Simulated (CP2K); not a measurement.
Consider piperazine at its PBE geometry (Å).

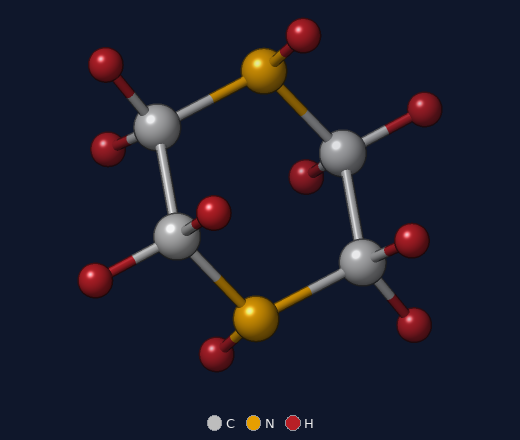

The molecule (carbon light grey, nitrogen orange, hydrogen red).

```xyz
16

C     1.4368    0.0475    0.0601
C     0.6584   -1.2784    0.0652
N    -0.6637   -1.1902   -0.5765
C    -1.4368   -0.0475   -0.0601
C    -0.6584    1.2784   -0.0652
N     0.6637    1.1902    0.5765
H     1.7373    0.2898   -0.9746
H     2.3622   -0.0424    0.6501
H     0.4996   -1.6032    1.1088
H     1.2361   -2.0722   -0.4332
H    -0.5374   -1.0775   -1.5865
H    -2.3622    0.0424   -0.6501
H    -1.7373   -0.2898    0.9746
H    -0.4996    1.6032   -1.1088
H    -1.2361    2.0722    0.4332
H     0.5374    1.0775    1.5865
```

Method: CP2K XAS_TDP, all-electron GAPW, PBEh(45%), aug-cc-pVDZ, TDA, no relativity.

Question: Predict the bright core excitations at the N K edge.

Leading lines: N3 397.76 eV. The leading line of an atom is its first one with 35 % of the strongest within 2.5 eV of its lowest line over the strength cut. 

The first six lines of each atom computed with a strength over 0.0015:

| atom | energy (eV) | states | strength, one atom |
| --- | --- | --- | --- |
| N3 (bonded to 2 C and H), 2 alike | 397.76 | 1 | 0.0146 |
|  | 399.29 | 1 | 0.0023 |
|  | 399.48 | 1 | 0.0030 |
|  | 399.92 | 2 | 0.0068 |
|  | 399.97 | 1 | 0.0033 |
|  | 400.08 | 1 | 0.0071 |

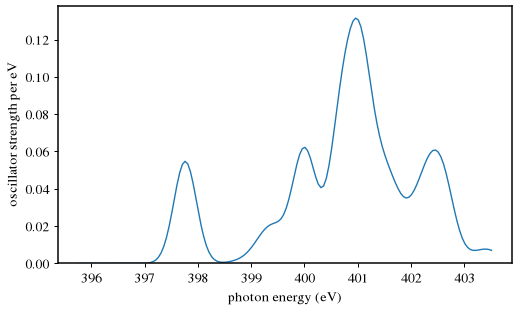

All atoms added, broadened by 0.5 eV.

Lines are vertical, at one geometry, with no vibrational structure. Without a correction of the core level, line positions, and the gaps between valence and Rydberg lines, follow the share of exact exchange. At this level such K lines come out 3 to 6 eV under measured ones. These values hold no scalar relativity, about 0.2 eV for N 1s. Rydberg lines, and the discretised continuum above threshold, depend on the basis and the box.

The run (CP2K, core-level spectrum, PBEh(45%), all-electron, C4H10N2, 16 atoms, basis aug-cc-pVDZ) took 2.5 min on 2 threads of Arm Neoverse N1, shared host.

[Banner, clock and machine lines of the logs are left out without a mark of their own.]

[Logs are printed without paths, hosts, clocks, repeated set-up lines and the standing remarks that a program may print on its own settings, such as how far it seeks lower states.]

[Hosts, paths, dates, database ids (printed as entryN), source tags and the programs' standing remarks are cut or masked in the printed files.]
